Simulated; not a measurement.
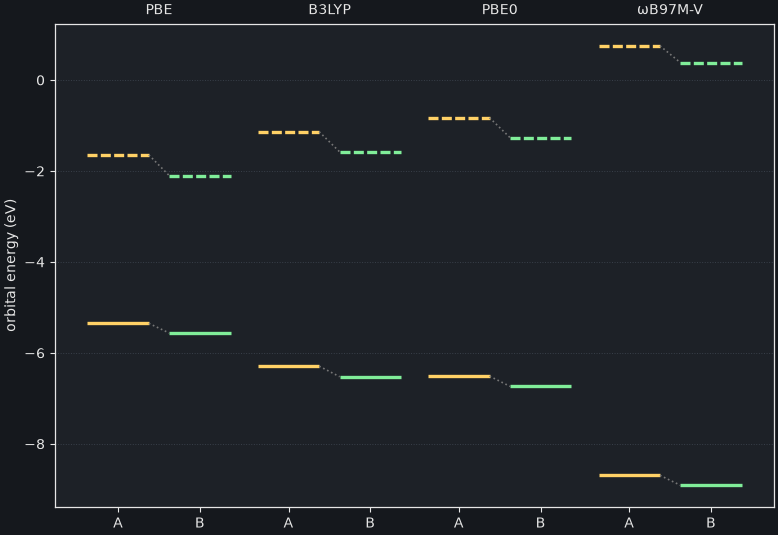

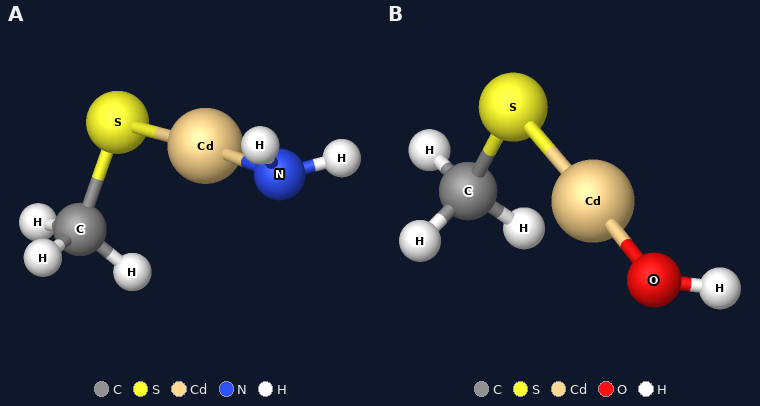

One change: A, CH₅CdNS (SMILES C[S][Cd][NH2]), becomes B, CH₄CdOS (SMILES C[S][Cd][OH]). NH₂ on Cd is replaced by OH. HOMO (solid) and LUMO (dashed) computed in def2-TZVPP at PBE0-D4/def2-TZVP geometries, both minima by their frequencies, gas phase. Empty levels above zero depend strongly on the basis.

What does the change do to HOMO and LUMO?

PBE: the HOMO falls by 0.21 eV, the LUMO falls by 0.46 eV, and the separation goes from 3.70 to 3.46 eV. B3LYP: the HOMO falls by 0.23 eV, the LUMO falls by 0.44 eV, and the separation goes from 5.16 to 4.94 eV. PBE0: the HOMO falls by 0.23 eV, the LUMO falls by 0.44 eV, and the separation goes from 5.68 to 5.47 eV. ωB97M-V: the HOMO falls by 0.22 eV, the LUMO falls by 0.37 eV, and the separation goes from 9.45 to 9.29 eV.

Do the functionals agree on the effect?

They agree on the direction for both levels; the HOMO shift lies between −0.23 and −0.21 eV and the LUMO shift between −0.46 and −0.37 eV, while the separations themselves differ by up to 5.8 eV between functionals.

Caveats: core potentials past krypton; one conformer of each flexible molecule.
